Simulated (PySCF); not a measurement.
# Excited-state calculation of CH$_{2}$GeN

The run: excited-state calculation of CH$_{2}$GeN, multiplicity 2. Method and program: CIS/3-21G, UHF (PySCF 2.14.0).

The geometry comes from this level: PBE0-D4/def2-TZVP.

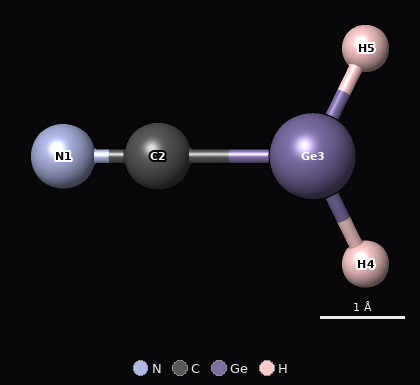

The input geometry (ball-and-stick view, seen on its broad side; atoms are numbered from 1 in the order of the input). Sticks mark near contacts.

## Input file (calc.py)
```python
# N#[C][GeH2]
from pyscf import gto, tdscf

molecule = gto.Mole()
molecule.atom = '''
N        1.590700      -1.029300       1.293200
C        0.838400      -0.535900       0.570400
Ge      -0.315900       0.241400      -0.740100
H       -1.658900      -0.498000      -0.695900
H       -0.404300       1.748400      -0.468900
'''
molecule.basis = '3-21g'
molecule.verbose = 3
molecule.spin = 1
molecule.max_memory = 1860
molecule.build()

mf = molecule.UHF()
mf.conv_tol = 1e-10
mf.kernel()
if not mf.converged:
    mf = mf.newton().run(mf.mo_coeff, mf.mo_occ)

e_tot = mf.e_tot
print('Final energy', e_tot)

td = mf.TDA()
td.nstates = 3
td.kernel()
td.analyze()
roots = td.e * 27.211386
osc = td.oscillator_strength()
print('state   eV      nm      f')
for i, (w, f) in enumerate(zip(roots, osc), 1):
    print('%3d %9.4f %8.1f %9.5f' % (i, w, 1239.842 / w, f))
```

Machine: 1 thread of Arm Neoverse V1, 24 GiB of memory available, shared host.

Command:
```bash
OMP_NUM_THREADS=1 python calc.py
```

## The program's output
```
WARN: HOMO -0.166840990061837 >= LUMO -0.166840990061837

converged SCF energy = -2158.2618245241  <S^2> = 0.82922923  2S+1 = 2.0777192
Final energy -2158.261824524099
Excitation energies (eV)
[5.4004869  5.76795662 6.25459113]

** Excitation energies and oscillator strengths **
state   eV      nm      f
  1    5.4005    229.6   0.00170
  2    5.7680    215.0   0.00190
  3    6.2546    198.2   0.00086
```

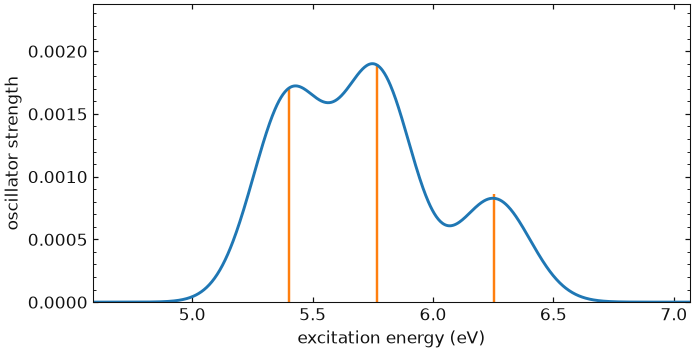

Computed excitations as sticks (degenerate states added up, dark ones marked on the axis), with a Gaussian envelope of 0.35 eV full width at half maximum, scaled to the tallest. Of the 3 states the lowest lies at 5.40 eV (f = 0.002); the strongest line is at 5.77 eV, or 215 nm (f = 0.002).

## Key numbers

```csv
quantity,value
outcome,converged
total energy,−2158.261825 hartree
basis functions,44
⟨S²⟩,0.829
lowest excitation,5.40 eV
wall time,2.4 s
peak memory,0.14 GiB
```
